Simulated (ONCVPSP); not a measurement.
# Pseudopotential generation for Ag

System: silver (Ag, Z = 47), core [Ar] 3d10, reference valence 4s2 4p6 4d10 5s1, valence charge 19.
Method: ONCV potential, PBEsol, scalar-relativistic, made with ONCVPSP 4.0.1.

**Input file**
```
# ATOM AND REFERENCE CONFIGURATION
# atsym  z   nc   nv     iexc    psfile
  Ag 47.00    6    4  -116133      upf
#
#   n    l    f
    1    0    2.00
    2    0    2.00
    2    1    6.00
    3    0    2.00
    3    1    6.00
    3    2   10.00
    4    0    2.00
    4    1    6.00
    4    2   10.00
    5    0    1.00
#
# PSEUDOPOTENTIAL AND OPTIMIZATION
# lmax
    2
#
#   l,   rc,      ep,       ncon, nbas, qcut
    0    1.25    0.00    3    7   11.10
    1    1.70    0.00    4    7    9.40
    2    1.65    0.00    5    9   10.60
#
# LOCAL POTENTIAL
# lloc, lpopt,  rc(5),   dvloc0
    4    4    1.15    6.00
#
# VANDERBILT-KLEINMAN-BYLANDER PROJECTORs
# l, nproj, debl
    0    2    2.50
    1    2    3.40
    2    2    3.70
#
# MODEL CORE CHARGE
# icmod, fcfact, rcfact
    3    2.00    1.60
#
# LOG DERIVATIVE ANALYSIS
# epsh1, epsh2, depsh
   -5.00    5.00    0.04
#
# OUTPUT GRID
# rlmax, drl
    6.00    0.01
#
# TEST CONFIGURATIONS
# ncnf
    4
# nvcnf
#   n    l    f
    4
    4    0    2.00
    4    1    6.00
    4    2   10.00
    5    0    0.00
#
    4
    4    0    2.00
    4    1    6.00
    4    2    9.00
    5    0    0.00
#
    4
    4    0    2.00
    4    1    6.00
    4    2    8.00
    5    0    0.00
#
    4
    4    0    2.00
    4    1    6.00
    4    2   10.00
    5    0    0.50
#
```

Hardware: 1 CPU thread, shared host.

Launched with:
```bash
oncvpsp.x < Ag.dat > Ag.out
```

**Output (extracts)**
```
ONCVPSP  (Optimized Norm-Conservinng Vanderbilt PSeudopotential)
scalar-relativistic version 4.0.1

#   n    l    f        energy (Ha)
    1    0    2.00    -9.3035701E+02
    2    0    2.00    -1.3699048E+02
    2    1    6.00    -1.2289883E+02
    3    0    2.00    -2.5104840E+01
    3    1    6.00    -2.0477290E+01
    3    2   10.00    -1.3174361E+01
    4    0    2.00    -3.4900353E+00
    4    1    6.00    -2.1503360E+00
    4    2   10.00    -2.7389483E-01
    5    0    1.00    -1.6247501E-01

Reference configufation results
  iterations    30
  all-electron total energy (Ha)   -5.31350355D+03

Begin loop to  construct optimized pseudo wave functions
and semi-local pseudopoentials for all angular momenta

Calculating optimized projector #   1

 for l=   0

    Fraction of norm inside rc  0.864658
    Optimizing pswf for qcut=  11.09 a_B^-1,  ecut=  61.54 Ha
    Residual kinetic energy error=  3.97D-07 Ha
 ERROR pspot:  first pseudo wave function has node,          program will stop
 ERROR pspot: try changing psp parameters for this l
```

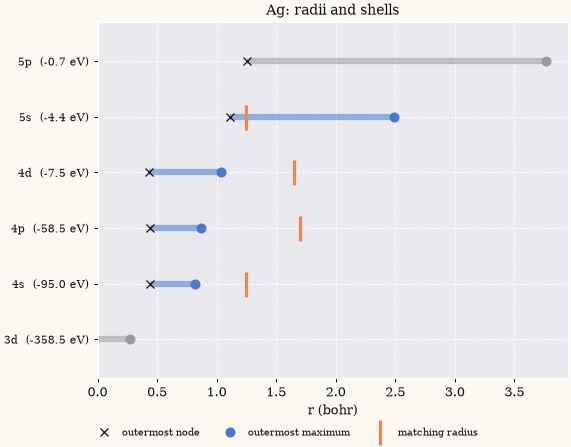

*Outer shells of the all-electron reference atom: each bar runs from the outermost node (or the nucleus) to the outermost maximum of u(r); the tick is the radius chosen for the pseudo-wave. Shells without a tick have no pseudo-wave of their own. Levels, nodes and maxima are from ld1.x, scalar-relativistic.*

- Radii against the shells: 4s: 1.25 bohr, outside the maximum; 4p: 1.70 bohr, outside the maximum; 4d: 1.65 bohr, outside the maximum; 5s: 1.25 bohr, between node and maximum.

**What the run reported**

- outcome: ended with an error

**What went wrong**

The generator stopped with the message “ERROR pspot: first pseudo wave function has node, program will stop”. In words: the optimised pseudo-wave of the first projector has a node, so the radial equation cannot be inverted for a potential. It was at work on the s channel when it stopped.

Time and hardware: the ONCVPSP run behind this lasted 0.16 s of wall time on one thread (processor not recorded).
